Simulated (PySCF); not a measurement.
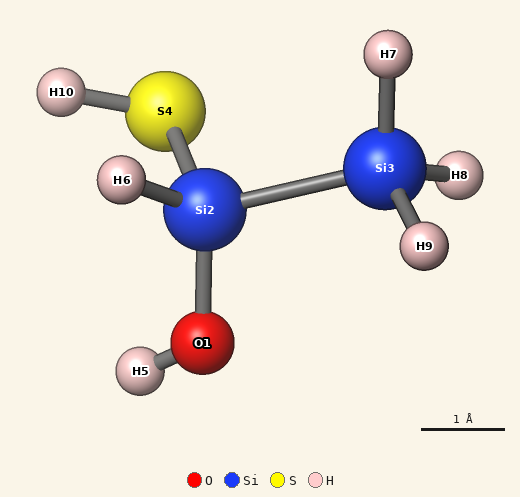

*The structure as given in the input (ball-and-stick view, seen at a tilt; atoms are numbered from 1 in the order of the input).*

Bond lengths as drawn: H–O 0.96 Å, H–S 1.34 Å, H–Si 1.49 Å, O–Si 1.65 Å, Si–Si 2.34 Å and S–Si 2.15 Å.

**Property calculation, with input and output: Si₂H₆SO**

The run: property calculation of Si₂H₆SO, SMILES O[SiH]([SiH3])S. Method and program: HF/6-31G*, RHF (PySCF 2.14.0).

The geometry comes from this level: PBE0-D4/def2-TZVP.

The input (input.py):
```python
import numpy
from pyscf import gto, scf, lo

mol = gto.M(
    atom='''
O   -1.821700   0.570100  -0.189300
Si  -0.179000   0.598200  -0.069100
Si   0.444300  -1.442400   0.879900
S    0.791300   0.773600  -1.977400
H   -2.238300   1.234200  -0.742300
H    0.281400   1.776400   0.716500
H    1.884200  -1.384100   1.246600
H    0.239200  -2.533200  -0.109900
H   -0.357700  -1.730900   2.098200
H    1.039500   2.086900  -1.850200
''',
    basis='6-31g*',
    max_memory=1860,
    charge=0,
    verbose=3,
)

myscf = scf.RHF(mol)
myscf.conv_tol = 1e-10
myscf.kernel()
if not myscf.converged:
    myscf = myscf.newton().run(myscf.mo_coeff, myscf.mo_occ)

e_tot = myscf.e_tot
print('E(%s) = %.9f' % ('HF', e_tot))
myscf.analyze()
quad = myscf.quad_moment()
occ = myscf.mo_coeff[:, myscf.mo_occ > 0]
iaos = lo.vec_lowdin(lo.iao.iao(mol, occ), myscf.get_ovlp())
c = iaos.T @ myscf.get_ovlp() @ occ
pop_iao, q_iao = scf.hf.mulliken_pop(lo.iao.reference_mol(mol), (c * myscf.mo_occ[myscf.mo_occ > 0]) @ c.T, numpy.eye(c.shape[0]), verbose=0)
print('IAO charges', numpy.round(q_iao, 4))
```

Hardware: 1 thread of Arm Neoverse V2, 24 GiB of memory available, shared host.

Launched with:
```bash
OMP_NUM_THREADS=1 python input.py
```

What the program printed:
```
converged SCF energy = -1053.75244252715
E(HF) = -1053.752442527
**** MO energy ****
MO #1   energy= -91.9311883509198  occ= 2
MO #2   energy= -68.8078754216384  occ= 2
MO #3   energy= -68.7521321630836  occ= 2
MO #4   energy= -20.5728954191458  occ= 2
MO #5   energy= -8.95233054115046  occ= 2
MO #6   energy= -6.63436306969589  occ= 2
MO #7   energy= -6.63280940532947  occ= 2
MO #8   energy= -6.63099145906021  occ= 2
MO #9   energy= -6.1652663184475   occ= 2
MO #10  energy= -6.11933411173864  occ= 2
MO #11  energy= -4.27157897819602  occ= 2
MO #12  energy= -4.27078756094139  occ= 2
MO #13  energy= -4.27023409284561  occ= 2
MO #14  energy= -4.22441905422525  occ= 2
MO #15  energy= -4.22438480798236  occ= 2
MO #16  energy= -4.22414361194447  occ= 2
MO #17  energy= -1.35284783804875  occ= 2
MO #18  energy= -0.97797155446355  occ= 2
MO #19  energy= -0.771672420120503 occ= 2
MO #20  energy= -0.708991482048997 occ= 2
MO #21  energy= -0.637016698372019 occ= 2
MO #22  energy= -0.581102750272592 occ= 2
MO #23  energy= -0.55346621351449  occ= 2
MO #24  energy= -0.524236676442996 occ= 2
MO #25  energy= -0.485814420043007 occ= 2
MO #26  energy= -0.48541194665509  occ= 2
MO #27  energy= -0.436262313281933 occ= 2
MO #28  energy= -0.413943355952831 occ= 2
MO #29  energy= -0.380389523907029 occ= 2
MO #30  energy= 0.118956786880373  occ= 0
MO #31  energy= 0.131847938302362  occ= 0
MO #32  energy= 0.154553976222506  occ= 0
MO #33  energy= 0.173013973476528  occ= 0
MO #34  energy= 0.199292259512946  occ= 0
MO #35  energy= 0.212041843935863  occ= 0
MO #36  energy= 0.248811985820795  occ= 0
MO #37  energy= 0.254696155568759  occ= 0
MO #38  energy= 0.286306923192468  occ= 0
MO #39  energy= 0.333562407569131  occ= 0
MO #40  energy= 0.366898829596427  occ= 0
MO #41  energy= 0.39208673135235   occ= 0
MO #42  energy= 0.401020990306026  occ= 0
MO #43  energy= 0.409414715605021  occ= 0
MO #44  energy= 0.459850057337388  occ= 0
MO #45  energy= 0.505255257061665  occ= 0
MO #46  energy= 0.529801006907194  occ= 0
MO #47  energy= 0.54831359909772   occ= 0
MO #48  energy= 0.563750378549046  occ= 0
MO #49  energy= 0.596649080796957  occ= 0
MO #50  energy= 0.693292732992282  occ= 0
MO #51  energy= 0.710467679184414  occ= 0
MO #52  energy= 0.740584809544791  occ= 0
MO #53  energy= 0.811167518574252  occ= 0
MO #54  energy= 0.863414077130172  occ= 0
MO #55  energy= 0.883706520908825  occ= 0
MO #56  energy= 0.885024073418556  occ= 0
MO #57  energy= 0.896676791796873  occ= 0
MO #58  energy= 0.907575405650912  occ= 0
MO #59  energy= 0.965866016452264  occ= 0
MO #60  energy= 0.996951988354048  occ= 0
MO #61  energy= 1.03637025870953   occ= 0
MO #62  energy= 1.10198228143125   occ= 0
MO #63  energy= 1.13557728242934   occ= 0
MO #64  energy= 1.14432051727727   occ= 0
MO #65  energy= 1.19299332755315   occ= 0
MO #66  energy= 1.29952079062767   occ= 0
MO #67  energy= 1.32012205808677   occ= 0
MO #68  energy= 1.39536862821963   occ= 0
MO #69  energy= 1.40180243334444   occ= 0
MO #70  energy= 1.4265128094658    occ= 0
MO #71  energy= 1.44470297850048   occ= 0
MO #72  energy= 1.45791935510283   occ= 0
MO #73  energy= 1.49495150451222   occ= 0
MO #74  energy= 1.53052714318422   occ= 0
MO #75  energy= 1.81612030141485   occ= 0
MO #76  energy= 2.0381192243322    occ= 0
MO #77  energy= 2.14992688812818   occ= 0
MO #78  energy= 2.23817312637859   occ= 0
MO #79  energy= 2.76213179998659   occ= 0
MO #80  energy= 2.92674906264969   occ= 0
 ** Mulliken atomic charges  **
charge of    0O =     -0.78126
charge of    1Si =      0.82182
charge of    2Si =      0.33480
charge of    3S =     -0.31515
charge of    4H =      0.34083
charge of    5H =     -0.14734
charge of    6H =     -0.11379
charge of    7H =     -0.10793
charge of    8H =     -0.10894
charge of    9H =      0.07696
Dipole moment(X, Y, Z, Debye): -0.40178,  1.96934,  0.37574
Traceless quadrupole moment (Debye*A):

IAO charges [-0.8354  0.9125  0.434  -0.3298  0.3642 -0.1853 -0.147  -0.1402 -0.1416
  0.0686]
```

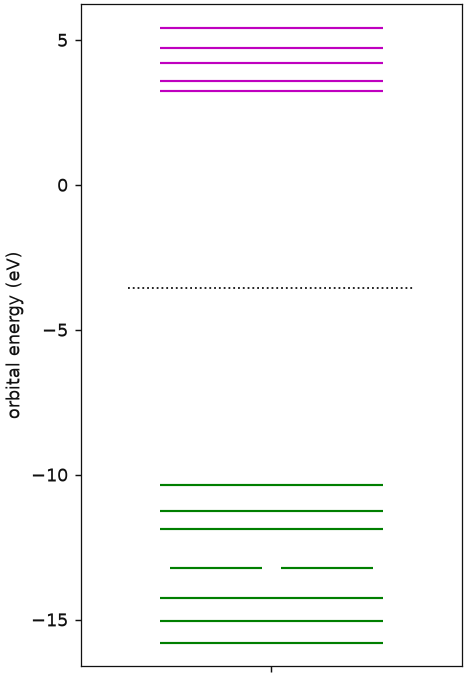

*Orbital energies near the frontier; the dotted line parts filled from empty levels, and levels within 0.02 eV of each other stand side by side.*

Highest filled −10.35 eV, lowest empty 3.24 eV, 13.59 eV apart.

Summary:

```tsv
quantity	value
outcome	converged
total energy	−1053.752443 hartree
basis functions	80
HOMO	−10.35 eV
LUMO	3.24 eV
dipole moment	2.04 D
wall time	1.9 s
peak memory	0.16 GiB
```
